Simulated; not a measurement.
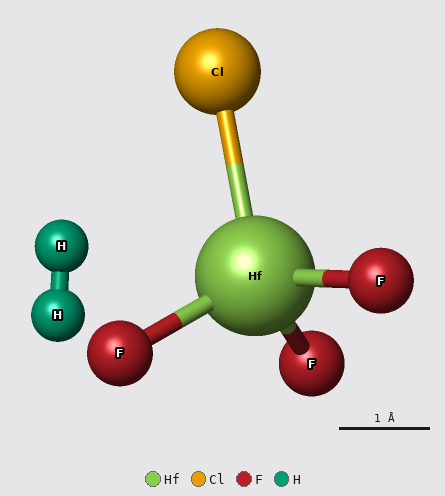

Fig. 1: The structure as given in the input (ball-and-stick view, seen at a tilt). Sticks mark near contacts.

# Nudged elastic band of HfH2ClF3

- system: HfH2ClF3
- method: RKS BLYP-D4/def2-SVP

It belongs to a series of runs on one base structure; here: band between the two ends.

The input
```yaml
crystal:
  periodic: [false, false, false]
  atoms:
    - { symbol: Hf, position_ang: [0.210765, 0.0, 0.098606] }
    - { symbol: Cl, position_ang: [0.536991, 0.0, 2.453097] }
    - { symbol: F, position_ang: [1.941033, 0.0, -0.720198] }
    - { symbol: F, position_ang: [-0.681367, 1.584078, -0.51931] }
    - { symbol: F, position_ang: [-0.681367, -1.584078, -0.51931] }
    - { symbol: H, position_ang: [-2.696667, 0.0, 0.898823] }
    - { symbol: H, position_ang: [-2.361388, 0.0, 1.588692] }
basis:
  gaussian: { orbitals: def2-SVP }
hamiltonian:
  xc: blyp
  dispersion: d4
neb:
  order_check: false
  images: 7
  f_tol: 0.03
  max_iterations: 60
  final_atoms:
    - { symbol: Hf, position_ang: [-0.42298604, 0.0, -0.55884969] }
    - { symbol: Cl, position_ang: [-0.2487843, 0.0, 3.46668173] }
    - { symbol: F, position_ang: [1.36545481, 0.0, 0.12769476] }
    - { symbol: F, position_ang: [-0.81071484, 1.586206, -1.56038518] }
    - { symbol: F, position_ang: [-0.81071484, -1.586206, -1.56038518] }
    - { symbol: H, position_ang: [-1.64517051, 0.0, 0.84696476] }
    - { symbol: H, position_ang: [-1.15908427, 0.0, 2.51867878] }
  initial_path:
    images:
      - { positions_ang: [[0.210765, 0.0, 0.098606], [0.536991, 0.0, 2.453097], [1.941033, 0.0, -0.720198], [-0.681367, 1.584078, -0.51931], [-0.681367, -1.584078, -0.51931], [-2.696667, 0.0, 0.898823], [-2.361388, 0.0, 1.588692]] }
      - { positions_ang: [[0.15705687, 0.0, 0.07280765], [0.40792357, 0.0, 2.55614914], [1.92009183, 0.0, -0.71014584], [-0.74660707, 1.5919835, -0.55343443], [-0.74660707, -1.5919835, -0.55343443], [-2.53210931, 0.0, 0.84684471], [-2.19174882, 0.0, 1.6216132]] }
      - { positions_ang: [[0.10334873, 0.0, 0.04700931], [0.27885614, 0.0, 2.65920128], [1.89915065, 0.0, -0.70009367], [-0.81184713, 1.599889, -0.58755886], [-0.81184713, -1.599889, -0.58755886], [-2.36755163, 0.0, 0.79486642], [-2.02210963, 0.0, 1.6545344]] }
      - { positions_ang: [[0.0496406, 0.0, 0.02121096], [0.14978871, 0.0, 2.76225342], [1.87820948, 0.0, -0.69004151], [-0.8770872, 1.6077945, -0.6216833], [-0.8770872, -1.6077945, -0.6216833], [-2.20299394, 0.0, 0.74288813], [-1.85247045, 0.0, 1.6874556]] }
      - { positions_ang: [[-0.00406753, 0.0, -0.00458739], [0.02072128, 0.0, 2.86530556], [1.8572683, 0.0, -0.67998934], [-0.94232726, 1.6157, -0.65580773], [-0.94232726, -1.6157, -0.65580773], [-2.03843626, 0.0, 0.69090984], [-1.68283126, 0.0, 1.7203768]] }
      - { positions_ang: [[-0.10879716, 0.0, -0.14315296], [-0.04665512, 0.0, 3.0156496], [1.73431493, 0.0, -0.47806832], [-0.90942416, 1.6083265, -0.88195209], [-0.90942416, -1.6083265, -0.88195209], [-1.94011982, 0.0, 0.72992357], [-1.55189452, 0.0, 1.9199523]] }
      - { positions_ang: [[-0.21352679, 0.0, -0.28171854], [-0.11403151, 0.0, 3.16599365], [1.61136155, 0.0, -0.27614729], [-0.87652105, 1.600953, -1.10809645], [-0.87652105, -1.600953, -1.10809645], [-1.84180338, 0.0, 0.7689373], [-1.42095777, 0.0, 2.11952779]] }
      - { positions_ang: [[-0.31825641, 0.0, -0.42028411], [-0.18140791, 0.0, 3.31633769], [1.48840818, 0.0, -0.07422626], [-0.84361795, 1.5935795, -1.33424082], [-0.84361795, -1.5935795, -1.33424082], [-1.74348695, 0.0, 0.80795103], [-1.29002102, 0.0, 2.31910329]] }
      - { positions_ang: [[-0.42298604, 0.0, -0.55884969], [-0.2487843, 0.0, 3.46668173], [1.36545481, 0.0, 0.12769476], [-0.81071484, 1.586206, -1.56038518], [-0.81071484, -1.586206, -1.56038518], [-1.64517051, 0.0, 0.84696476], [-1.15908427, 0.0, 2.51867878]] }
```

Launched with:
```bash
dft run input.yaml --threads 2 --pin off --max-ram 3072MiB --backend cpu --events-out ev --progress --plain --runs-dir out
```

The program's output
```
Engine: dft, aarch64-unknown-linux-gnu
Functional definition: BLYP
  parameter beta = 0.0042
  parameter a = 0.04918
  parameter b = 0.132
  parameter c = 0.2533
  parameter d = 0.349
  exchange = b88_x(beta = beta)
  correlation = lyp_c(a = a, b = b, c = c, d = d)
1069 factors; their error is unknown
mean field evaluation 1: about -22002.6721 eV, gradient 6.5e1 eV
mean field evaluation 2: about -21915.2401 eV, gradient 2.4e2 eV
mean field evaluation 4: about -22009.5435 eV, gradient 7.5e0 eV
mean field evaluation 8: about -22009.6558 eV, gradient 1.0e-1 eV
mean field evaluation 16: about -22009.5681 eV, gradient 5.2e-4 eV
mean field -22009.56810234 eV, -808.8367091400 hartree, gradient 2.4e-5 eV, S^2 0.000000; 0 other end points of the search recorded, 0 dependent functions left out
the calculation of the forces begins
reference -22009.56851795 eV, -808.8367244134 hartree; 29, 29 occupied and 73, 73 virtual orbitals, 1069 factors
1069 factors; their error is unknown
mean field evaluation 32: about -22007.7118 eV, gradient 2.0e-2 eV
mean field -22007.71175975 eV, -808.7684898082 hartree, gradient 1.6e-5 eV, S^2 0.000000; 0 other end points of the search recorded, 0 dependent functions left out
[... from here on the field's lines of each further geometry are left out, up to the last ...]
NEB iter   1: max|band force component| = 4.468e0 eV/Å  barrier→ = 2.9595 eV  barrier← = 1.0749 eV  Δτ_max = 0.2000 Å  (284 SCF iters)
NEB iter   2: max|band force component| = 3.142e0 eV/Å  barrier→ = 2.2489 eV  barrier← = 0.3643 eV  Δτ_max = 0.1986 Å  (256 SCF iters)
NEB iter   3: max|band force component| = 3.156e0 eV/Å  barrier→ = 1.9770 eV  barrier← = 0.0925 eV  Δτ_max = 0.0992 Å  (254 SCF iters)
NEB iter   4: max|band force component| = 1.140e0 eV/Å  barrier→ = 1.9299 eV  barrier← = 0.0453 eV  Δτ_max = 0.1979 Å  (235 SCF iters)
NEB iter   5: max|band force component| = 1.191e0 eV/Å  barrier→ = 1.9357 eV  barrier← = 0.0511 eV  Δτ_max = 0.1019 Å  (249 SCF iters)
NEB iter   6: max|band force component| = 6.184e-1 eV/Å  barrier→ = 1.9187 eV  barrier← = 0.0341 eV  Δτ_max = 0.1013 Å  (240 SCF iters)
NEB iter   7: max|band force component| = 5.427e-1 eV/Å  barrier→ = 1.9082 eV  barrier← = 0.0236 eV  Δτ_max = 0.0500 Å  (238 SCF iters)
NEB iter   8: max|band force component| = 2.071e-1 eV/Å  barrier→ = 1.9011 eV  barrier← = 0.0165 eV  CI = image 7  Δτ_max = 0.1007 Å  (221 SCF iters)
NEB iter   9: max|band force component| = 1.569e-1 eV/Å  barrier→ = 1.9088 eV  barrier← = 0.0242 eV  CI = image 7  Δτ_max = 0.0982 Å  (222 SCF iters)
NEB iter  10: max|band force component| = 1.764e-1 eV/Å  barrier→ = 1.9073 eV  barrier← = 0.0227 eV  CI = image 7  Δτ_max = 0.0501 Å  (223 SCF iters)
NEB iter  11: max|band force component| = 1.637e-1 eV/Å  barrier→ = 1.9100 eV  barrier← = 0.0254 eV  CI = image 7  Δτ_max = 0.0507 Å  (223 SCF iters)
NEB iter  12: max|band force component| = 1.782e-1 eV/Å  barrier→ = 1.9115 eV  barrier← = 0.0270 eV  CI = image 7  Δτ_max = 0.0250 Å  (221 SCF iters)
NEB iter  13: max|band force component| = 1.373e-1 eV/Å  barrier→ = 1.9105 eV  barrier← = 0.0259 eV  CI = image 7  Δτ_max = 0.0240 Å  (227 SCF iters)
NEB iter  14: max|band force component| = 3.068e-2 eV/Å  barrier→ = 1.9098 eV  barrier← = 0.0252 eV  CI = image 7  Δτ_max = 0.0155 Å  (226 SCF iters)
the calculation of the forces begins
reference -22007.71340529 eV, -808.7685502806 hartree; 29, 29 occupied and 73, 73 virtual orbitals, 1069 factors
1069 factors; their error is unknown
mean field evaluation 1184: about -22007.6591 eV, gradient 9.1e-4 eV
mean field -22007.65913338 eV, -808.7665558247 hartree, gradient 1.4e-5 eV, S^2 0.000000; 1 other end points of the search recorded, 0 dependent functions left out
the calculation of the forces begins
reference -22007.65954129 eV, -808.7665708149 hartree; 29, 29 occupied and 73, 73 virtual orbitals, 1069 factors
NEB iter  15: max|band force component| = 2.225e-2 eV/Å  barrier→ = 1.9097 eV  barrier← = 0.0251 eV  CI = image 7  Δτ_max = 0.0000 Å  (597 SCF iters)
```

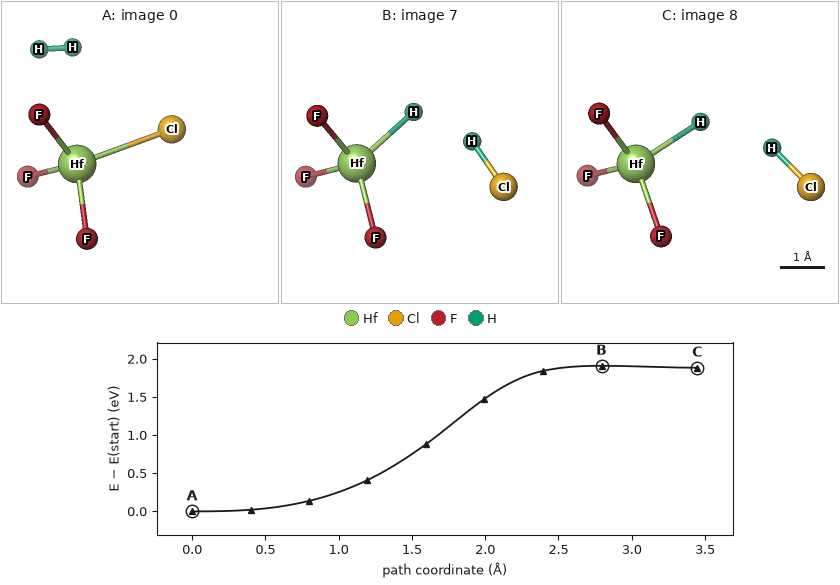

Fig. 2: Images of the last band (counted from 0; ball-and-stick, seen at a tilt) above the energy along the path; the line is a cubic interpolation that uses the forces. The highest image is number 7, 1.910 eV above the start and 0.025 eV above the end (the climbing image); the end lies 1.885 eV above the start. The path is 3.45 Å long. The band converged in 15 iterations.

```
Total energy: -22007.91418200 eV, -808.7759286884 hartree
Atom 0 at    -0.434547    -0.000000    -0.337488 Å, force     0.016477    -0.000000    -0.000722 eV/Å
Atom 1 at    -0.088084     0.000000     3.036968 Å, force    -0.007003    -0.000000    -0.005953 eV/Å
Atom 2 at     1.423856    -0.000000     0.152311 Å, force    -0.013935     0.000000    -0.001013 eV/Å
Atom 3 at    -0.796142     1.556558    -1.385739 Å, force     0.000555     0.003156    -0.001047 eV/Å
Atom 4 at    -0.796142    -1.556558    -1.385739 Å, force     0.000555    -0.003156    -0.001047 eV/Å
Atom 5 at    -1.845150     0.000000     0.919163 Å, force    -0.006244     0.000000     0.005719 eV/Å
Atom 6 at    -1.195790    -0.000000     2.280923 Å, force     0.009593     0.000000     0.004063 eV/Å
Dipole moment:    -0.175925     0.000000     0.003065 e Å
this run last wrote the band of iteration 15 to [file]
```

The last band as extended XYZ (Å, eV, eV/Å)
```
7
Properties=species:S:1:pos:R:3:forces:R:3 image=0 energy=-22009.82343
Hf    0.2108    0.0000    0.0986    0.0116   0.0000   0.0023
Cl    0.5370    0.0000    2.4531   -0.0001   0.0000  -0.0010
F     1.9410    0.0000   -0.7202   -0.0113   0.0000   0.0045
F    -0.6814    1.5841   -0.5193   -0.0005   0.0066  -0.0036
F    -0.6814   -1.5841   -0.5193   -0.0005  -0.0066  -0.0036
H    -2.6967    0.0000    0.8988   -0.0018   0.0000  -0.0051
H    -2.3614    0.0000    1.5887    0.0028   0.0000   0.0064
7
Properties=species:S:1:pos:R:3:forces:R:3 image=1 energy=-22009.80196
Hf    0.0976    0.0000    0.1062    0.0382   0.0000   0.0028
Cl    0.4085    0.0000    2.4732    0.0344   0.0000  -0.0046
F     1.8742    0.0000   -0.5960    0.0188   0.0000  -0.0601
F    -0.7303    1.5783   -0.6136    0.0103   0.0112   0.0541
F    -0.7303   -1.5783   -0.6136    0.0103  -0.0112   0.0541
H    -2.5301    0.0000    0.9365   -0.0448   0.0000  -0.0297
H    -2.1216    0.0000    1.5878   -0.0672   0.0000  -0.0164
7
Properties=species:S:1:pos:R:3:forces:R:3 image=2 energy=-22009.68585
Hf   -0.0098    0.0000    0.0961    0.1342   0.0000   0.0228
Cl    0.3213    0.0000    2.4825    0.0912   0.0000  -0.0258
F     1.8185    0.0000   -0.4393    0.0867   0.0000  -0.1983
F    -0.7644    1.5469   -0.7628    0.0164   0.0399   0.1808
F    -0.7644   -1.5469   -0.7628    0.0164  -0.0399   0.1808
H    -2.4031    0.0000    1.0278   -0.1543   0.0000  -0.0880
H    -1.9301    0.0000    1.6390   -0.1907   0.0000  -0.0722
7
Properties=species:S:1:pos:R:3:forces:R:3 image=3 energy=-22009.41241
Hf   -0.1274    0.0000    0.0735    0.2826   0.0000   0.1116
Cl    0.2602    0.0000    2.4982    0.2024   0.0000  -0.1296
F     1.7372    0.0000   -0.2883    0.2173   0.0000  -0.3565
F    -0.7901    1.5131   -0.9159    0.0198   0.0440   0.3284
F    -0.7901   -1.5131   -0.9159    0.0198  -0.0440   0.3284
H    -2.2660    0.0000    1.1166   -0.3458   0.0000  -0.1053
H    -1.7558    0.0000    1.7121   -0.3961   0.0000  -0.1769
7
Properties=species:S:1:pos:R:3:forces:R:3 image=4 energy=-22008.94226
Hf   -0.2525    0.0000    0.0231    0.3902   0.0000   0.3331
Cl    0.1954    0.0000    2.5461    0.3552   0.0000  -0.3966
F     1.6365    0.0000   -0.1586    0.3179   0.0000  -0.4181
F    -0.8151    1.4947   -1.0542    0.0413  -0.0219   0.4243
F    -0.8151   -1.4947   -1.0542    0.0413   0.0219   0.4243
H    -2.1103    0.0000    1.1779   -0.4769   0.0000   0.0547
H    -1.5710    0.0000    1.8003   -0.6691   0.0000  -0.4217
7
Properties=species:S:1:pos:R:3:forces:R:3 image=5 energy=-22008.34728
Hf   -0.3552    0.0000   -0.0674    0.2389   0.0000   0.4368
Cl    0.0752    0.0000    2.6627    0.2558   0.0000  -0.5231
F     1.5519    0.0000   -0.0224    0.2511   0.0000  -0.2620
F    -0.8113    1.5014   -1.1757    0.0526  -0.0869   0.3414
F    -0.8113   -1.5014   -1.1757    0.0526   0.0869   0.3414
H    -1.9835    0.0000    1.1481   -0.2530   0.0000   0.3574
H    -1.3978    0.0000    1.9108   -0.5979   0.0000  -0.6917
7
Properties=species:S:1:pos:R:3:forces:R:3 image=6 energy=-22007.98073
Hf   -0.4161    0.0000   -0.1893    0.0141   0.0000   0.1545
Cl   -0.0253    0.0000    2.8179    0.0047   0.0000  -0.2452
F     1.4871    0.0000    0.0764    0.0937   0.0000  -0.0501
F    -0.8049    1.5259   -1.2752    0.0217  -0.0353   0.1201
F    -0.8049   -1.5259   -1.2752    0.0217   0.0353   0.1201
H    -1.9181    0.0000    1.0290   -0.0899   0.0000   0.0996
H    -1.2497    0.0000    2.0969   -0.0659   0.0000  -0.1989
7
Properties=species:S:1:pos:R:3:forces:R:3 image=7 energy=-22007.91377
Hf   -0.4345    0.0000   -0.3375    0.0165   0.0000  -0.0007
Cl   -0.0881    0.0000    3.0370   -0.0070   0.0000  -0.0060
F     1.4239    0.0000    0.1523   -0.0139   0.0000  -0.0010
F    -0.7961    1.5566   -1.3857    0.0006   0.0032  -0.0010
F    -0.7961   -1.5566   -1.3857    0.0006  -0.0032  -0.0010
H    -1.8452    0.0000    0.9192   -0.0062   0.0000   0.0057
H    -1.1958    0.0000    2.2809    0.0096   0.0000   0.0041
7
Properties=species:S:1:pos:R:3:forces:R:3 image=8 energy=-22007.93886
Hf   -0.4230    0.0000   -0.5588    0.0040   0.0000  -0.0090
Cl   -0.2488    0.0000    3.4667   -0.0051   0.0000  -0.0062
F     1.3655    0.0000    0.1277   -0.0131   0.0000  -0.0065
F    -0.8107    1.5862   -1.5604    0.0051  -0.0141   0.0069
F    -0.8107   -1.5862   -1.5604    0.0051   0.0141   0.0069
H    -1.6452    0.0000    0.8470   -0.0015   0.0000   0.0033
H    -1.1591    0.0000    2.5187    0.0054   0.0000   0.0045
```

Summary

| quantity | value |
| --- | --- |
| outcome | converged |
| highest image above the start | 1.910 eV |
| highest image above the end | 0.025 eV |
| hardware | 2 threads of Arm Neoverse V2, 24 GiB of memory available, shared host |
| wall time | 4 min (CPU time 7.9 min) |
| peak memory | 0.2 GiB |

Whether the highest image is a saddle point, and of what order, was not checked.
